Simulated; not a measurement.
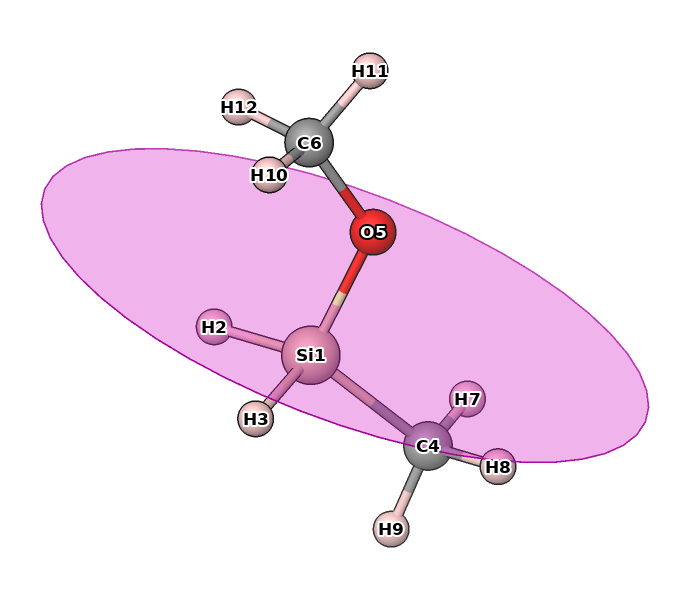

A disc through the centre of mass is drawn in. Depth is shown by fading: the farther an atom, the more it takes the colour of the background. The computed structure is the end point of a PBE0-D4/def2-TZVP optimisation.

### Is the plane of the disc a mirror plane of the structure?

No. The point group is Cs, with 1 mirror plane, and this plane isn't one of its mirror planes.

The PBE0-D4/def2-TZVP relaxation behind this (12 atoms in its input) needed 2.6 s of wall time on 8 threads of AMD EPYC 9R45. The host was shared with other jobs. The program was a development build.
